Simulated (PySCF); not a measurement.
**ClH2Sn (SMILES [Cl][SnH2]): UHF/STO-6G (max memory mb 1860)**

What is the vertical ionisation energy of ClH2Sn at UHF/STO-6G (max memory mb 1860)? 

The results are computed with PySCF 2.14.0.

### 1 The structure to begin with

The species is ClH2Sn (4 atoms), typed as a doublet with charge 0. As SMILES, `[Cl][SnH2]`. Geometry: relaxed at PBE0-D4/def2-TZVP.

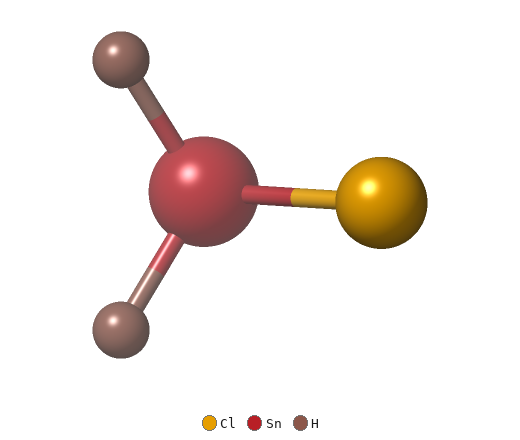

The structure, seen from a chosen angle (chlorine amber, tin red, hydrogen brown).

### 2 The charge distribution at UHF/STO-6G (max memory mb 1860)

job.py reads:

```python
from pyscf import gto

system = gto.M(
    atom='''
Cl
Sn 1 2.342808
H 2 1.723165 1 104.99722
H 2 1.723117 3 111.86929 1 113.3375
''',
    cart=True,
    verbose=3,
    basis='sto-6g',
    spin=1,
    max_memory=1860,
)

mf = system.UHF()
mf.max_cycle = 100
mf.kernel()
if not mf.converged:
    mf = mf.newton().run(mf.mo_coeff, mf.mo_occ)

e_final = mf.e_tot
print('Final energy', e_final)
mf.analyze()
quad = mf.quad_moment()
```

On the command line:

```bash
$ OMP_NUM_THREADS=1 python job.py
```

Output:

```text
WARN: 2 small eigenvectors of overlap matrix removed because of linear dependency between AOs.

converged SCF energy = -6453.56088259384  <S^2> = 0.75267093  2S+1 = 2.0026691
Final energy -6453.560882593835
**** MO energy ****
                             alpha | beta                alpha | beta
MO #1   energy= -1040.81325554129  | -1040.81166395592  occ= 1 | 1
MO #2   energy= -152.330697906642  | -152.329277029819  occ= 1 | 1
MO #3   energy= -145.836221376404  | -145.834801041904  occ= 1 | 1
MO #4   energy= -145.835338501477  | -145.834337151665  occ= 1 | 1
MO #5   energy= -145.834949220218  | -145.833992214631  occ= 1 | 1
MO #6   energy= -104.800451870711  | -104.800282032342  occ= 1 | 1
MO #7   energy= -28.2769364182064  | -28.2742283874922  occ= 1 | 1
MO #8   energy= -26.7302154444496  | -26.7279187048931  occ= 1 | 1
MO #9   energy= -26.7286923036629  | -26.7263706436554  occ= 1 | 1
MO #10  energy= -26.7273232636779  | -26.7256428955715  occ= 1 | 1
MO #11  energy= -18.3056105609367  | -18.304334772271   occ= 1 | 1
MO #12  energy= -18.3054191475289  | -18.3042230816066  occ= 1 | 1
MO #13  energy= -18.3046181664002  | -18.3038589964764  occ= 1 | 1
MO #14  energy= -18.3034018941132  | -18.3025319301317  occ= 1 | 1
MO #15  energy= -18.303221474854   | -18.3023558686084  occ= 1 | 1
MO #16  energy= -10.2387343681271  | -10.2384753118778  occ= 1 | 1
MO #17  energy= -7.75463661556661  | -7.7549830026889   occ= 1 | 1
MO #18  energy= -7.75090087657982  | -7.75030083484307  occ= 1 | 1
MO #19  energy= -7.75037700281723  | -7.74972850907248  occ= 1 | 1
MO #20  energy= -4.61098379034228  | -4.60423516472892  occ= 1 | 1
MO #21  energy= -3.62211878891077  | -3.61687866453758  occ= 1 | 1
MO #22  energy= -3.6185369138001   | -3.61102657778795  occ= 1 | 1
MO #23  energy= -3.61376980462345  | -3.60812621196689  occ= 1 | 1
MO #24  energy= -0.964293557483856 | -0.961918146652401 occ= 1 | 1
MO #25  energy= -0.917567055091907 | -0.916033054015341 occ= 1 | 1
MO #26  energy= -0.917418530400661 | -0.912525384259852 occ= 1 | 1
MO #27  energy= -0.913354099221305 | -0.909577833117053 occ= 1 | 1
MO #28  energy= -0.911583325110433 | -0.907840273775048 occ= 1 | 1
MO #29  energy= -0.895316161070005 | -0.892197520148837 occ= 1 | 1
MO #30  energy= -0.552346647934314 | -0.516231394624157 occ= 1 | 1
MO #31  energy= -0.424304469345366 | -0.413340123993828 occ= 1 | 1
MO #32  energy= -0.396545279975416 | -0.38534330850111  occ= 1 | 1
MO #33  energy= -0.369796314389209 | -0.357220602750799 occ= 1 | 1
MO #34  energy= -0.346722202402724 | -0.345200595667539 occ= 1 | 1
MO #35  energy= -0.247690811038466 | 0.141866935300429  occ= 1 | 0
MO #36  energy= 0.282934792850902  | 0.321261307637587  occ= 0 | 0
MO #37  energy= 0.422961028584036  | 0.442180229220875  occ= 0 | 0
MO #38  energy= 0.426546088204701  | 0.465792085777795  occ= 0 | 0

To work with the spin densities directly, `use mulliken_meta_spin()` only printing them here.

WARN: Weak orthogonality for localized orbitals 1.576444818927164e-07

 ** Mulliken spin pop alpha/beta on meta-lowdin orthogonal AOs **
 ** Mulliken Spin Density (per atom)  **
spin density of  0 Cl =      0.02527
spin density of  1 Sn =      0.93456
spin density of  2 H =      0.02009
spin density of  3 H =      0.02008

WARN: Weak orthogonality for localized orbitals 1.576444818927164e-07

 ** Mulliken pop alpha/beta on meta-lowdin orthogonal AOs **
 ** Mulliken atomic charges   ( Nelec_alpha | Nelec_beta ) **
charge of  0Cl =     -0.29207  (     8.65867      8.63340 )
charge of  1Sn =      0.27122  (    25.33167     24.39711 )
charge of  2H =      0.01042  (     0.50483      0.48475 )
charge of  3H =      0.01043  (     0.50483      0.48474 )
Dipole moment(X, Y, Z, Debye):  3.89269, -0.84325, -0.50566
Traceless quadrupole moment (Debye*A):
```

Wall time 2.8 s (1 thread of Intel Xeon 6975P-C (Granite Rapids), shared host); peak memory 0.13 GiB.

Atomic charges (e):

```
atom  Mulliken
 Cl1    -0.465
 Sn2    +0.803
  H3    -0.169
  H4    -0.169
```

### 3 The singlet cation, same level

input.py reads:

```python
from pyscf import gto, scf

mol = gto.M(
    atom='''
Cl
Sn 1 2.342808
H 2 1.723165 1 104.99722
H 2 1.723117 3 111.86929 1 113.3375
''',
    cart=True,
    charge=1,
    basis='sto-6g',
    max_memory=1860,
    verbose=3,
)

mf = scf.RHF(mol)
mf.max_cycle = 100
mf.kernel()
if not mf.converged:
    mf = mf.newton().run(mf.mo_coeff, mf.mo_occ)

e_final = mf.e_tot
print('E(%s) = %.9f' % ('HF', e_final))
dip = mf.dip_moment()
pop, q = mf.mulliken_pop()
quad = mf.quad_moment()
```

On the command line:

```bash
$ OMP_NUM_THREADS=1 python input.py
```

Output:

```text
WARN: 2 small eigenvectors of overlap matrix removed because of linear dependency between AOs.

converged SCF energy = -6453.32503320743
E(HF) = -6453.325033207

WARN: System has nonzero charge 1; the dipole moment is origin-dependent.
Location of origin: [0. 0. 0.]

Dipole moment(X, Y, Z, Debye): 13.97192, -1.76593, -1.05895
 ** Mulliken pop  **
pop of  0 Cl 1s           1.99999
pop of  0 Cl 2s           1.99925
pop of  0 Cl 3s           1.99466
pop of  0 Cl 2px          1.99155
pop of  0 Cl 2py          1.99883
pop of  0 Cl 2pz          1.99937
pop of  0 Cl 3px          1.40739
pop of  0 Cl 3py          1.90377
pop of  0 Cl 3pz          1.95271
pop of  1 Sn 1s           2.00000
pop of  1 Sn 2s           1.99956
pop of  1 Sn 3s           1.10287
pop of  1 Sn 4s           0.38517
pop of  1 Sn 5s           0.38657
pop of  1 Sn 2px          2.00009
pop of  1 Sn 2py          2.00009
pop of  1 Sn 2pz          2.00008
pop of  1 Sn 3px          0.51262
pop of  1 Sn 3py          0.39583
pop of  1 Sn 3pz          0.70108
pop of  1 Sn 4px          1.99793
pop of  1 Sn 4py          1.99785
pop of  1 Sn 4pz          1.99816
pop of  1 Sn 5px          1.99721
pop of  1 Sn 5py          1.99615
pop of  1 Sn 5pz          1.99832
pop of  1 Sn 3dxx         1.87071
pop of  1 Sn 3dxy         1.99993
pop of  1 Sn 3dxz         1.99991
pop of  1 Sn 3dyy         1.87065
pop of  1 Sn 3dyz         1.99978
pop of  1 Sn 3dzz         1.87091
pop of  1 Sn 4dxx         1.86625
pop of  1 Sn 4dxy         1.99780
pop of  1 Sn 4dxz         1.99717
pop of  1 Sn 4dyy         1.86588
pop of  1 Sn 4dyz         1.99335
pop of  1 Sn 4dzz         1.86521
pop of  2  H 1s           1.04264
pop of  3  H 1s           1.04265
 ** Mulliken atomic charges  **
charge of    0Cl =     -0.24754
charge of    1Sn =      1.33283
charge of    2H =     -0.04264
charge of    3H =     -0.04265
Traceless quadrupole moment (Debye*A):
```

Run time: 2.9 s. Hardware: 1 thread of Intel Xeon 6975P-C (Granite Rapids), shared host; peak memory 0.13 GiB.

Atomic charges (e):

```
atom  Mulliken
 Cl1    -0.247
 Sn2    +1.333
  H3    -0.043
  H4    -0.043
```

### 4 What came out

Level: UHF/STO-6G (max memory mb 1860).

| quantity | value |
| --- | --- |
| doublet ClH2Sn: total energy | -6453.56088 Eh |
| doublet ClH2Sn: dipole moment | 4.01 D |
| doublet ClH2Sn: HOMO energy (highest over α and β) | -6.74 eV |
| doublet ClH2Sn: LUMO energy (lowest over α and β) | 3.86 eV |
| doublet ClH2Sn: ⟨S²⟩ | 0.753 |
| singlet cation: total energy | -6453.32503 Eh |
| singlet cation: HOMO energy | -16.07 eV |
| singlet cation: LUMO energy | -5.96 eV |
| singlet cation: HOMO–LUMO gap | 10.11 eV |
| vertical ionisation energy (to the singlet cation) | 6.418 eV |

**Reading.** Removing an electron at fixed nuclei costs 6.42 eV (619 kJ/mol). −ε(HOMO) before ionisation, 6.74 eV, is 0.32 eV above this ionisation energy. Relativity is left out although the molecule holds a heavy atom. Mulliken charges (singlet cation) run from -0.25 on Cl1 to +1.33 on Sn2.
